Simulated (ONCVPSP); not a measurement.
Pseudopotential generation, with input and output: Nd

- system: neodymium (Nd, Z = 60), core [Kr] 4d10, reference valence 4f4 5s2 5p6 6s2, valence charge 14.
- method: ONCV potential, PBE, scalar-relativistic, made with ONCVPSP 4.0.1

Input file:
```
# ATOM AND REFERENCE CONFIGURATION
# atsym  z   nc   nv     iexc    psfile
  Nd 60.00    9    4        4      upf
#
#   n    l    f
    1    0    2.00
    2    0    2.00
    2    1    6.00
    3    0    2.00
    3    1    6.00
    3    2   10.00
    4    0    2.00
    4    1    6.00
    4    2   10.00
    4    3    4.00
    5    0    2.00
    5    1    6.00
    6    0    2.00
#
# PSEUDOPOTENTIAL AND OPTIMIZATION
# lmax
    3
#
#   l,   rc,      ep,       ncon, nbas, qcut
    0    1.90    0.00    4    7    7.10
    1    1.80    0.00    4    7    4.30
    2    1.50    0.40    5    8    7.40
    3    1.15    0.00    5   10   12.00
#
# LOCAL POTENTIAL
# lloc, lpopt,  rc(5),   dvloc0
    4    1    0.75    3.00
#
# VANDERBILT-KLEINMAN-BYLANDER PROJECTORs
# l, nproj, debl
    0    3    2.70
    1    3    2.90
    2    3    2.20
    3    2    3.60
#
# MODEL CORE CHARGE
# icmod, fcfact, rcfact
    3    3.25    1.65
#
# LOG DERIVATIVE ANALYSIS
# epsh1, epsh2, depsh
   -3.00    5.00    0.02
#
# OUTPUT GRID
# rlmax, drl
    6.00    0.01
#
# TEST CONFIGURATIONS
# ncnf
    4
# nvcnf
#   n    l    f
    4
    4    3    4.00
    5    0    2.00
    5    1    6.00
    6    0    1.00
#
    4
    4    3    4.00
    5    0    2.00
    5    1    6.00
    6    0    0.00
#
    4
    4    3    3.00
    5    0    2.00
    5    1    6.00
    6    0    0.00
#
    5
    4    3    3.00
    5    0    2.00
    5    1    6.00
    6    0    1.00
    5    2    1.00
#
```

Hardware: 1 CPU thread, shared host.

Command:
```bash
oncvpsp.x < Nd.dat > Nd.out
```

The program's output (extracts):
```
ONCVPSP  (Optimized Norm-Conservinng Vanderbilt PSeudopotential)
scalar-relativistic version 4.0.1

#   n    l    f        energy (Ha)
    1    0    2.00    -1.5950596E+03
    2    0    2.00    -2.5798917E+02
    2    1    6.00    -2.3061490E+02
    3    0    2.00    -5.5971809E+01
    3    1    6.00    -4.7340061E+01
    3    2   10.00    -3.5370641E+01
    4    0    2.00    -1.1130775E+01
    4    1    6.00    -8.3042634E+00
    4    2   10.00    -4.2877124E+00
    4    3    4.00    -6.4376688E-02
    5    0    2.00    -1.4870208E+00
    5    1    6.00    -8.1176856E-01
    6    0    2.00    -1.2869980E-01

Reference configufation results
  iterations    36
  all-electron total energy (Ha)   -9.62398475D+03

Begin loop to  construct optimized pseudo wave functions
and semi-local pseudopoentials for all angular momenta

   Wellstate for l =  0  n =  7
     eigenvalue =   2.5713
     asymptotic potential =   3.0713
     half-point radius =  3.0710

Calculating optimized projector #   1

 for l=   0

    Fraction of norm inside rc  0.824489
    Optimizing pswf for qcut=   7.09 a_B^-1,  ecut=  25.16 Ha
    Residual kinetic energy error=  2.18D-07 Ha
 ERROR pspot:  first pseudo wave function has node,          program will stop
 ERROR pspot: try changing psp parameters for this l
```

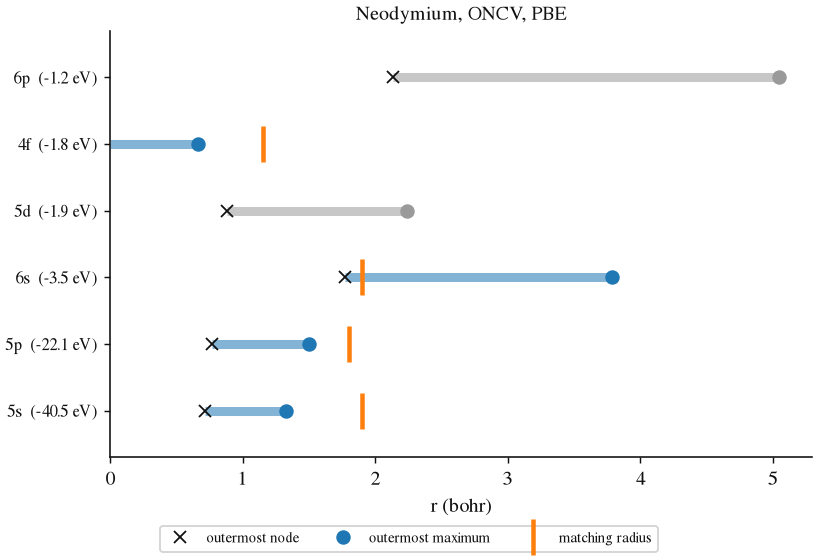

*Outer shells of the all-electron reference atom: each bar runs from the outermost node (or the nucleus) to the outermost maximum of u(r); the tick is the radius chosen for the pseudo-wave. Shells without a tick have no pseudo-wave of their own. Levels, nodes and maxima are from ld1.x, scalar-relativistic.*

- Radii against the shells: 5s: 1.90 bohr, outside the maximum; 5p: 1.80 bohr, outside the maximum; 6s: 1.90 bohr, between node and maximum; 4f: 1.15 bohr, outside the maximum.

Outcome:

- outcome: ended with an error
- wall time: 0.55 s

Diagnosis:

The generator stopped with the message “ERROR pspot: first pseudo wave function has node, program will stop”. In words: the optimised pseudo-wave of the first projector has a node, so the radial equation cannot be inverted for a potential. It was at work on the s channel when it stopped.
